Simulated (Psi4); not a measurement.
## C2H4Si: field calculation

System: C2H4Si, multiplicity 3.
Method: PBE0-DH/LANL2DZ, UKS, core potentials LANL2DZ, in an applied electric field (Psi4 1.11).

The geometry comes from this level: GFN2-xTB.

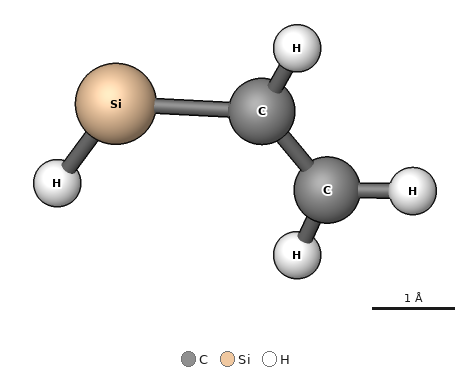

Figure 1. The structure as given in the input (ball-and-stick view, seen at a tilt).

## Input file (c2h4si.in)
```
memory 1.6 GB

molecule system {
  0 3
  C     -0.664880     0.403150    -0.661530
  C     -0.043620     0.393820     0.534920
  Si     1.210520    -0.843240     1.034030
  H     -0.458220    -0.333550    -1.419980
  H     -1.396740     1.153360    -0.910180
  H     -0.297240     1.164440     1.252740
  H      1.650180    -1.937980     0.169990
  symmetry c1
  no_reorient
  no_com
}

set {
  basis LANL2DZ
  reference uks
  scf_type pk
  num_frozen_docc 0
  perturb_h true
  perturb_with dipole
  perturb_dipole [0.001, 0.0, 0.0]
  puream true
  screening schwarz
}

e_tot, wfn = energy("pbe0-dh", return_wfn=True)
print_variables()
```

Run on 1 thread of AMD EPYC (Zen 3), 24 GiB of memory available, shared host.

Command:
```bash
psi4 c2h4si.in c2h4si.out -n 1
```

## Output
```
Psi4 1.11 release

   => Loading Basis Set <=

    Name: LANL2DZ
    Role: ORBITAL
    Keyword: BASIS

    !!!  WARNING: ECP capability is in beta. Please check occupations closely.  !!!

         ---------------------------------------------------------
                                   SCF
                              UKS Reference
                        1 Threads,   1525 MiB Core
         ---------------------------------------------------------

  ==> Geometry <==

    Molecular point group: c1
    Full point group: C1

    Geometry (in Angstrom), charge = 0, multiplicity = 3:

       Center              X                  Y                   Z               Mass
    ------------   -----------------  -----------------  -----------------  -----------------
         C           -0.664880000000     0.403150000000    -0.661530000000    12.000000000000
         C           -0.043620000000     0.393820000000     0.534920000000    12.000000000000
         SI           1.210520000000    -0.843240000000     1.034030000000    27.976926534650
         H           -0.458220000000    -0.333550000000    -1.419980000000     1.007825032230
         H           -1.396740000000     1.153360000000    -0.910180000000     1.007825032230
         H           -0.297240000000     1.164440000000     1.252740000000     1.007825032230
         H            1.650180000000    -1.937980000000     0.169990000000     1.007825032230

  Running in c1 symmetry.

  Rotational constants: A =      1.40887  B =      0.14951  C =      0.13516 [cm^-1]
  Rotational constants: A =  42236.92405  B =   4482.09340  C =   4052.09387 [MHz]
  Nuclear repulsion =   45.586945268822625

  Charge       = 0
  Multiplicity = 3
  Electrons    = 20
  Nalpha       = 11
  Nbeta        = 9

  ==> Algorithm <==

  SCF Algorithm Type is PK.
  DIIS enabled.
  MOM disabled.
  Fractional occupation disabled.
  Guess Type is SAD.
  Energy threshold   = 1.00e-06
  Density threshold  = 1.00e-06
  Integral threshold = 1.00e-12

  ==> Primary Basis <==

  Basis Set: LANL2DZ
    Blend: LANL2DZ
    Number of shells: 22
    Number of basis functions: 34
    Number of Cartesian functions: 34
    Spherical Harmonics?: true
    Max angular momentum: 1

  Core potential: LANL2DZ
    Number of shells: 3
    Number of ECP primitives: 16
    Number of ECP core electrons: 10
    Max angular momentum: 2

  ==> DFT Potential <==

   => LibXC <=

    Version 7.1.2

   => Composite Functional: PBE0-DH <=

    PBE0-DH Double Hybrid Exchange-Correlation Functional

    Deriv               =              1
    GGA                 =           TRUE
    Meta                =          FALSE

    Exchange Hybrid     =           TRUE
    MP2 Hybrid          =           TRUE

   => Exchange Functionals <=

    0.5000     XC_GGA_X_PBE

   => Exact (HF) Exchange <=

    0.5000               HF

   => Correlation Functionals <=

    0.8750     XC_GGA_C_PBE

   => MP2 Correlation <=

    0.1250       MP2

   => LibXC Density Thresholds  <==

    XC_GGA_C_PBE:  1.00E-12
    XC_GGA_X_PBE:  1.00E-15

   => Molecular Quadrature <=

    Radial Scheme          =       TREUTLER
    Pruning Scheme         =           NONE
    Nuclear Scheme         =       TREUTLER

    Blocking Scheme        =         OCTREE
    BS radius alpha        =              1
    Pruning alpha          =              1
    Radial Points          =             75
    Spherical Points       =            302
    Total Points           =         151340
    Total Blocks           =           1199
    Max Points             =            256
    Max Functions          =             34
    Weights Tolerance      =       1.00E-15

  ==> Integral Setup <==

  Using in-core PK algorithm.
   Calculation information:
      Number of atoms:                   7
      Number of AO shells:              22
      Number of primitives:             52
      Number of atomic orbitals:        34
      Number of basis functions:        34

      Integral cutoff                 1.00e-12
      Number of threads:                 1

  Performing in-core PK
  Using 354620 doubles for integral storage.
  We computed 32026 shell quartets total.
  Whereas there are 32131 unique shell quartets.

  ==> DiskJK: Disk-Based J/K Matrices <==

    J tasked:                  Yes
    K tasked:                  Yes
    wK tasked:                  No
    Memory [MiB]:              998
    Schwarz Cutoff:          1E-12

  Cached 100.0% of DFT collocation blocks in 0.142 [GiB].

  Perturbing V by 0.001000 mu(x).
  Minimum eigenvalue in the overlap matrix is 5.3359472832E-03.
  Reciprocal condition number of the overlap matrix is 1.1535501304E-03.
    Using symmetric orthogonalization.

  ==> Pre-Iterations <==

  SCF Guess: Superposition of Atomic Densities via on-the-fly atomic UHF (no occupation information).

   -------------------------
    Irrep   Nso     Nmo
   -------------------------
     A         34      34
   -------------------------
    Total      34      34
   -------------------------

  ==> Iterations <==

                        Total Energy        Delta E     RMS |[F,P]|

   @UKS iter SAD:   -81.39696305718469   -8.13970e+01   0.00000e+00
   @UKS iter   1:   -81.85326565304503   -4.56303e-01   1.88899e-02 DIIS/ADIIS
   @UKS iter   2:   -81.43688440633753    4.16381e-01   2.87411e-02 DIIS/ADIIS
   @UKS iter   3:   -82.18439787522746   -7.47513e-01   2.26077e-03 DIIS/ADIIS
   @UKS iter   4:   -82.19732568647797   -1.29278e-02   1.20250e-03 DIIS/ADIIS
   @UKS iter   5:   -82.20078558490746   -3.45990e-03   6.61443e-04 DIIS/ADIIS
   @UKS iter   6:   -82.20194554049999   -1.15996e-03   3.03532e-04 DIIS/ADIIS
   @UKS iter   7:   -82.20209735484116   -1.51814e-04   9.31026e-05 DIIS
   @UKS iter   8:   -82.20210969532530   -1.23405e-05   2.31457e-05 DIIS
   @UKS iter   9:   -82.20211156697174   -1.87165e-06   8.80501e-06 DIIS
   @UKS iter  10:   -82.20211202388265   -4.56911e-07   5.14254e-06 DIIS
   @UKS iter  11:   -82.20211225575997   -2.31877e-07   2.46783e-06 DIIS
   @UKS iter  12:   -82.20211230657621   -5.08162e-08   4.49364e-07 DIIS
  Energy and wave function converged.

  ==> Post-Iterations <==

   Electrons on quadrature grid:
      Nalpha   =   10.9999937322 ; deviation = -6.268e-06
      Nbeta    =    8.9999953458 ; deviation = -4.654e-06
      Ntotal   =   19.9999890780 ; deviation = -1.092e-05

   @Spin Contamination Metric:   4.891231850E-02
   @S^2 Expected:                2.000000000E+00
   @S^2 Observed:                2.048912318E+00
   @S   Expected:                1.000000000E+00
   @S   Observed:                1.000000000E+00

    Orbital Energies [Eh]
    ---------------------

    Alpha Occupied:

       1A    -10.583600     2A    -10.582007     3A     -0.892449
       4A     -0.692008     5A     -0.600217     6A     -0.531757
       7A     -0.489344     8A     -0.404903     9A     -0.360943
      10A     -0.305475    11A     -0.232302

    Alpha Virtual:

      12A      0.045283    13A      0.083233    14A      0.125115
      15A      0.204272    16A      0.231923    17A      0.264801
      18A      0.328062    19A      0.351624    20A      0.353226
      21A      0.380292    22A      0.400385    23A      0.407107
      24A      0.436599    25A      0.486012    26A      0.517548
      27A      0.703517    28A      0.895373    29A      1.091472
      30A      1.139497    31A      1.214050    32A      1.316653
      33A      1.391605    34A      7.170623

    Beta Occupied:

       1A    -10.586161     2A    -10.575363     3A     -0.882958
       4A     -0.674887     5A     -0.566703     6A     -0.509686
       7A     -0.476575     8A     -0.392973     9A     -0.339245

    Beta Virtual:

      10A     -0.061421    11A     -0.024266    12A      0.070125
      13A      0.106737    14A      0.161304    15A      0.212486
      16A      0.243834    17A      0.271601    18A      0.333221
      19A      0.382495    20A      0.391568    21A      0.392069
      22A      0.419180    23A      0.442051    24A      0.453831
      25A      0.489300    26A      0.550196    27A      0.712007
      28A      0.903364    29A      1.097986    30A      1.151464
      31A      1.216692    32A      1.319405    33A      1.393792
      34A      7.195710

    Final Occupation by Irrep:
              A
    DOCC [     9 ]
    SOCC [     2 ]
    NA   [    11 ]
    NB   [     9 ]

  @UKS Final Energy:   -82.20211230657621

   => Energetics <=

    Nuclear Repulsion Energy =             45.5869452688226247
    One-Electron Energy =                -199.9937064836605600
    Two-Electron Energy =                  79.0840320508027474
    DFT Exchange-Correlation Energy =      -6.8793831425410339
    Empirical Dispersion Energy =           0.0000000000000000
    VV10 Nonlocal Energy =                  0.0000000000000000
    Total Energy =                        -82.2021123065762112

  UHF NO Occupations:
  HONO-2 :    9  A 1.9772822
  HONO-1 :   10  A 1.0000000
  HONO-0 :   11  A 1.0000000
  LUNO+0 :   12  A 0.0227178
  LUNO+1 :   13  A 0.0012545
  LUNO+2 :   14  A 0.0003325
  LUNO+3 :   15  A 0.0002212

Computation Completed

Properties will be evaluated at   0.000000,   0.000000,   0.000000 [a0]

Properties computed using the SCF density matrix

 Multipole Moments:

 ------------------------------------------------------------------------------------
     Multipole            Electronic (a.u.)      Nuclear  (a.u.)        Total (a.u.)
 ------------------------------------------------------------------------------------

 L = 1.  Multiply by 2.5417464519 to convert [e a0] to [Debye]
 Dipole X            :         -0.3187722            0.1682990           -0.1504732
 Dipole Y            :         -2.6409296            2.7497972            0.1088676
 Dipole Z            :         -4.7531345            4.6657905           -0.0873441
 Magnitude           :                                                    0.2052396

 ------------------------------------------------------------------------------------

	total time  =          6 seconds =       0.10 minutes

   => Loading Basis Set <=

    Name: (LANL2DZ AUX)
    Role: RIFIT
    Keyword: DF_BASIS_MP2

	 --------------------------------------------------------
	                          DF-MP2
	      2nd-Order Density-Fitted Moller-Plesset Theory
	              UMP2 Wavefunction,   1 Threads

	 --------------------------------------------------------

	 --------------------------------------------------------
	                 NBF =    34, NAUX =   673
	 --------------------------------------------------------
	   CLASS    FOCC     OCC    AOCC    AVIR     VIR    FVIR
	   ALPHA       0      11      11      23      23       0
	    BETA       0       9       9      25      25       0
	 --------------------------------------------------------

	-----------------------------------------------------------
	 ==================> DF-MP2 Energies <====================
	-----------------------------------------------------------
	 Reference Energy          =     -82.2021123065762112 [Eh]
	 Singles Energy            =      -0.0000000000000000 [Eh]
	 Same-Spin Energy          =      -0.0531282147725562 [Eh]
	 Opposite-Spin Energy      =      -0.1948108000847369 [Eh]
	 Correlation Energy        =      -0.2479390148572931 [Eh]
	 Total Energy              =     -82.4500513214335058 [Eh]
	-----------------------------------------------------------
	 ================> DF-SCS-MP2 Energies <==================
	-----------------------------------------------------------
	 SCS Same-Spin Scale       =       0.3333333333333333 [-]
	 SCS Opposite-Spin Scale   =       1.2000000000000000 [-]
	 SCS Same-Spin Energy      =      -0.0177094049241854 [Eh]
	 SCS Opposite-Spin Energy  =      -0.2337729601016843 [Eh]
	 SCS Correlation Energy    =      -0.2514823650258697 [Eh]
	 SCS Total Energy          =     -82.4535946716020760 [Eh]
	-----------------------------------------------------------

    PBE0-DH Energy Summary
    ----------------------
    DFT Reference Energy                  =   -82.2021123065762112
    Scaled MP2 Correlation                =    -0.0309923768571616
    @Final double-hybrid DFT total energy =   -82.2331046834333677

	total time  =          1 seconds =       0.02 minutes

  Variable Map:
  ----------------------------------------------------------------------------
  "CURRENT ENERGY"                          =>     -82.233104683433
  "CURRENT REFERENCE ENERGY"                =>     -82.202112306576
  "DD SOLVATION ENERGY"                     =>       0.000000000000
  "DFT FUNCTIONAL TOTAL ENERGY"             =>     -82.202112306576
  "DFT TOTAL ENERGY"                        =>     -82.233104683433
  "DFT VV10 ENERGY"                         =>       0.000000000000
  "DFT XC ENERGY"                           =>      -6.879383142541
  "DOUBLE-HYBRID CORRECTION ENERGY"         =>      -0.030992376857
  "GRID ELECTRONS ALPHA"                    =>      10.999993732236
  "GRID ELECTRONS BETA"                     =>       8.999995345759
  "GRID ELECTRONS TOTAL"                    =>      19.999989077995
  "NUCLEAR REPULSION ENERGY"                =>      45.586945268823
  "ONE-ELECTRON ENERGY"                     =>    -199.993706483661
  "PBE0-DH DOUBLE-HYBRID CORRECTION ENERGY" =>      -0.030992376857
  "PBE0-DH TOTAL ENERGY"                    =>     -82.233104683433
  "PCM POLARIZATION ENERGY"                 =>       0.000000000000
  "PE ENERGY"                               =>       0.000000000000
  "SCF ITERATION ENERGY"                    =>     -82.202112306576
  "SCF ITERATIONS"                          =>      12.000000000000
  "SCF TOTAL ENERGY"                        =>     -82.202112306576
  "TWO-ELECTRON ENERGY"                     =>      79.084032050803
  "XC GRID RADIAL POINTS"                   =>      75.000000000000
  "XC GRID SPHERICAL POINTS"                =>     302.000000000000
  "XC GRID TOTAL POINTS"                    =>  151340.000000000000

  Array Variable Map:
  ----------------------------------------------------------------------------
  "CURRENT DIPOLE"                          =>      -0.150473162597 ... -0.087344054269 1 by 3
  "SCF DIPOLE"                              =>      -0.150473162597 ... -0.087344054269 1 by 3
  "SCF TOTAL ENERGIES"                      =>     -81.396963057185 ... -82.202112306576 1 by 13

    Psi4 run time: 0:00:06.52
```

## Summary

| quantity | value |
| --- | --- |
| outcome | converged |
| total energy | −82.233105 hartree |
| SCF energy | −82.202112 hartree |
| basis functions | 34 |
| ⟨S²⟩ | 2.049 |
| wall time | 7.8 s |
| peak memory | 0.36 GiB |

Settings chosen away from the usual ones: puream set to true; screening set to schwarz.
